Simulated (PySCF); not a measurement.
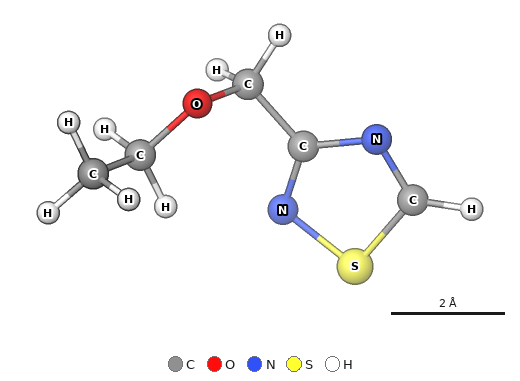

The input geometry (ball-and-stick view, seen at a tilt). Bond lengths as drawn: C–C 1.50 to 1.52 Å, C–H 1.07 to 1.10 Å, C–N 1.29 to 1.35 Å, C–O 1.40 to 1.42 Å, C–S 1.73 Å and N–S 1.63 Å.

Spin–spin coupling calculation of C5H8N2OS

- system: C5H8N2OS
- method: LC-wPBE/MINI indirect spin-spin coupling, non-relativistic, gas phase (PySCF 2.14.0)

The geometry comes from this level: GFN2-xTB. It belongs to a series of runs on one base structure; here: LC-wPBE/MINI; grid level 3; aux def2-qzvpp-jkfit.

The input:
```
{"job": {"kind": "j", "xc": "LC-wPBE", "basis": "MINI", "grid": 3, "scf": {"aux": "def2-qzvpp-jkfit"}}, "charge": 0, "multiplicity": 1}
C     -2.656223     0.727976     0.624889
C     -1.489635    -0.237338     0.496661
O     -0.950059    -0.110975    -0.806576
C      0.187612    -0.899053    -1.042191
C      1.416375    -0.342793    -0.385324
N      2.391049     0.231966    -1.126507
C      3.321575     0.673175    -0.353161
S      2.980299     0.370224     1.315278
N      1.577402    -0.355775     0.913000
H     -3.407517     0.502829    -0.126803
H     -3.099636     0.643565     1.612974
H     -2.310801     1.746661     0.473073
H     -0.719505    -0.014389     1.247580
H     -1.826692    -1.274539     0.652454
H      0.346835    -0.890076    -2.122345
H      0.024164    -1.930829    -0.694628
H      4.207758     1.171401    -0.688286
```

The first line tells a small driver script what to run in PySCF; the rest is the geometry in Å.

Machine: 1 CPU thread, shared host.

Launch command:
```bash
OMP_NUM_THREADS=1 python <driver script> task.json out
```

Log:
```
final grid: 209824 points
cycle   1  E = -772.7028774689  dE =  2.388e+00  |g| = 6.306e-01  |ddm| = 6.648e+00
cycle   2  E = -772.7730381807  dE = -7.016e-02  |g| = 5.172e-01  |ddm| = 1.716e+00
cycle   3  E = -772.8448837413  dE = -7.185e-02  |g| = 5.071e-02  |ddm| = 7.439e-01
cycle   4  E = -772.8457932644  dE = -9.095e-04  |g| = 3.821e-02  |ddm| = 1.404e-01
cycle   5  E = -772.8462730135  dE = -4.797e-04  |g| = 6.536e-03  |ddm| = 6.488e-02
cycle   6  E = -772.8462993995  dE = -2.639e-05  |g| = 4.146e-03  |ddm| = 2.016e-02
cycle   7  E = -772.8463078081  dE = -8.409e-06  |g| = 9.248e-04  |ddm| = 9.973e-03
cycle   8  E = -772.8463085073  dE = -6.992e-07  |g| = 2.506e-04  |ddm| = 3.621e-03
cycle   9  E = -772.8463085502  dE = -4.287e-08  |g| = 5.591e-05  |ddm| = 8.197e-04
cycle  10  E = -772.8463085543  dE = -4.147e-09  |g| = 2.058e-05  |ddm| = 2.789e-04
cycle  11  E = -772.8463085547  dE = -4.165e-10  |g| = 7.903e-06  |ddm| = 8.161e-05
converged SCF energy = -772.8463085547

Indirect spin-spin couplings (Hz)
  i      j    bonds     total        FC       PSO       DSO        SD
  0 C    9 H    1     72.997    72.000     0.146     0.851         -
  0 C   10 H    1     72.175    71.214     0.132     0.829         -
  0 C   11 H    1     73.078    72.075     0.144     0.860         -
  0 C   12 H    2     -3.290    -3.132    -0.079    -0.079         -
  0 C   13 H    2     -3.184    -2.998    -0.060    -0.126         -
  0 C   14 H    4     -0.419    -0.148     0.030    -0.301         -
  0 C   15 H    4     -0.416    -0.195     0.028    -0.248         -
  1 C    9 H    2     -4.312    -4.210    -0.046    -0.056         -
  1 C   10 H    2     -2.301    -2.283     0.038    -0.056         -
  1 C   11 H    2     -4.221    -4.145    -0.034    -0.043         -
  1 C   12 H    1     78.919    77.796    -0.201     1.325         -
  1 C   13 H    1     76.698    75.639    -0.196     1.255         -
  1 C   14 H    3      4.552     5.040     0.015    -0.503         -
  1 C   15 H    3      1.488     1.348    -0.020     0.160         -
  1 C   16 H    6     -0.209    -0.009     0.023    -0.223         -
  2 O    9 H    3     -0.157     0.166    -0.256    -0.067         -
  2 O   10 H    3     -6.373    -6.470    -0.111     0.207         -
  2 O   11 H    3     -0.260     0.031    -0.224    -0.066         -
  2 O   12 H    2     -1.657    -1.318    -0.319    -0.020         -
  2 O   13 H    2     -1.656    -1.317    -0.348     0.009         -
  2 O   14 H    2     -8.252    -7.370    -0.834    -0.047         -
  2 O   15 H    2     -3.233    -2.815    -0.426     0.008         -
  3 C    9 H    4     -0.470    -0.220     0.005    -0.255         -
  3 C   10 H    4      0.246     0.512     0.043    -0.309         -
  3 C   11 H    4     -0.442    -0.201     0.005    -0.245         -
  3 C   12 H    3      0.752     0.746    -0.123     0.130         -
  3 C   13 H    3      0.268     0.233    -0.037     0.072         -
  3 C   14 H    1     80.074    78.752     0.008     1.314         -
  3 C   15 H    1     77.065    75.787    -0.073     1.351         -
  3 C   16 H    4     -0.631    -0.317     0.003    -0.316         -
  4 C   10 H    5     -0.160    -0.073     0.041    -0.128         -
  4 C   12 H    4      0.584     0.271    -0.131     0.444         -
  4 C   13 H    4      0.498     0.503     0.020    -0.025         -
  4 C   14 H    2     -3.497    -3.811     0.042     0.272         -
  4 C   15 H    2     -3.207    -3.568     0.088     0.273         -
  4 C   16 H    3      7.119     7.804    -0.175    -0.510         -
  5 N   14 H    3      0.059     0.105     0.088    -0.135         -
  5 N   15 H    3     -1.772    -1.955     0.093     0.091         -
  5 N   16 H    2     -4.722    -5.902     1.055     0.125         -
  6 C    9 H    7     -0.152     0.022    -0.001    -0.173         -
  6 C   10 H    7     -0.160    -0.007     0.004    -0.157         -
  6 C   12 H    6     -0.251    -0.057    -0.075    -0.119         -
  6 C   13 H    6     -0.251     0.015    -0.025    -0.241         -
  6 C   14 H    4     -0.519    -0.244    -0.021    -0.254         -
  6 C   15 H    4     -0.665    -0.251    -0.102    -0.311         -
  6 C   16 H    1    113.370   112.531    -0.489     1.328         -
  7 S   14 H    4     -0.248     0.012    -0.165    -0.095         -
  7 S   16 H    2      1.965     3.387    -1.356    -0.067         -
  8 N    9 H    6     -0.158    -0.187    -0.027     0.056         -
  8 N   12 H    5      0.929     1.470    -0.218    -0.323         -
  8 N   14 H    3     -2.719    -3.069     0.207     0.142         -
  8 N   15 H    3      0.095    -0.019     0.189    -0.076         -
  8 N   16 H    3      2.343     1.583     0.535     0.225         -
  9 H   10 H    2     -9.450    -7.912     0.693    -2.231         -
  9 H   11 H    2     -9.222    -7.850     0.669    -2.040         -
  9 H   12 H    3      5.192     7.107     0.513    -2.428         -
  9 H   13 H    3      1.729     1.948     0.037    -0.256         -
  9 H   14 H    5     -0.613     0.013     0.084    -0.710         -
  9 H   15 H    5     -0.556     0.006     0.125    -0.687         -
  9 H   16 H    8     -0.568     0.001     0.102    -0.670         -
 10 H   11 H    2     -9.473    -7.963     0.686    -2.196         -
 10 H   12 H    3      0.740     0.811     0.007    -0.079         -
 10 H   13 H    3      0.562     0.757     0.036    -0.231         -
 10 H   14 H    5     -0.944     0.091     0.256    -1.292         -
 10 H   15 H    5     -0.742    -0.100     0.199    -0.842         -
 10 H   16 H    8     -0.552     0.004     0.100    -0.655         -
 11 H   12 H    3      1.864     1.896    -0.012    -0.020         -
 11 H   13 H    3      5.321     7.319     0.534    -2.533         -
 11 H   14 H    5     -0.746     0.011     0.129    -0.886         -
 11 H   15 H    5     -0.965     0.003     0.261    -1.228         -
 11 H   16 H    8     -0.353    -0.000     0.040    -0.392         -
 12 H   13 H    2     -7.582    -6.919     0.341    -1.003         -
 12 H   14 H    4     -1.730    -0.337     0.353    -1.746         -
 12 H   15 H    4      0.353     0.127    -0.031     0.257         -
 12 H   16 H    7     -0.769     0.004     0.078    -0.850         -
 13 H   14 H    4     -1.326    -0.255     0.258    -1.329         -
 13 H   15 H    4      2.234     0.710    -0.398     1.922         -
 13 H   16 H    7     -0.855    -0.007     0.141    -0.989         -
 14 H   15 H    2     -8.897    -8.055     0.440    -1.283         -
 14 H   16 H    5     -0.629     0.201     0.086    -0.916         -
 15 H   16 H    5     -0.888     0.256     0.162    -1.306         -
```

Key numbers:

| quantity | value |
| --- | --- |
| outcome | converged |
| total energy | −772.846309 hartree |
| HOMO | −10.79 eV |
| LUMO | −0.80 eV |
| dipole moment | 2.01 D |
| wall time | 29 s |
| peak memory | 0.55 GiB |

Notes:

Settings chosen away from the usual ones: LC-wPBE/MINI; grid level 3; aux def2-qzvpp-jkfit.

Hardware: one thread of Intel Xeon Platinum 8259CL. The machine was shared with other jobs.
